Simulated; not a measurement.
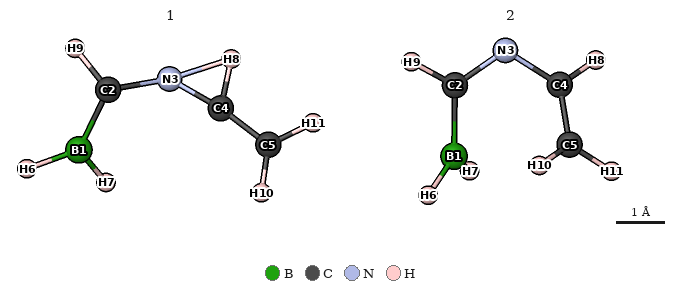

Two geometries of C3H6BN, drawn at one scale. One is the start of a relaxation, the other its converged end. A ball-and-stick model, seen face on.

The calculation used RKS B3LYP/cc-pVDZ. Settings: no spin polarisation; force threshold 0.02 eV/Å; at most 50 steps.

Which one is relaxed?

Structure 2 is the relaxed one. The run was meant to prepare an end point of a later path (hydrogen shift) calculation, from a guessed geometry; whether the relaxed structure still is that end point isn't judged here. After 22 accepted moves (23 points after the start) the energy has fallen by 119.8 kcal/mol. The largest force component goes from 8.2 to 0.013 eV/Å. The line search rejected the trial step at point 21 of the run, counted from 0. The largest move after the best rigid fit is that of H10, 1.51 Å. By element the largest moves are H 1.51 Å, C 0.82 Å, B 0.76 Å, N 0.72 Å. Some distances before and after: N3–H8 1.374 → 2.105 Å, C2–N3 1.442 → 1.300 Å, N3–C4 1.278 → 1.387 Å, C2–H9 1.154 → 1.104 Å. Bond angles that change, for instance: N3–C4–C5 171.8° → 123.8°, N3–C4–H8 70.4° → 115.4°, C2–N3–C4 127.5° → 112.6°.

Time and hardware: the B3LYP/cc-pVDZ relaxation behind this (11 atoms in its input) took 49 s of wall time on 2 threads of Arm Neoverse V2, with a peak memory of 0.2 GiB. Launch command: `dft run input.yaml --threads 2 --pin off --max-ram 3072MiB --backend cpu --events-out ev --progress --plain --runs-dir out`. The host was shared with other jobs. The program was a development build.
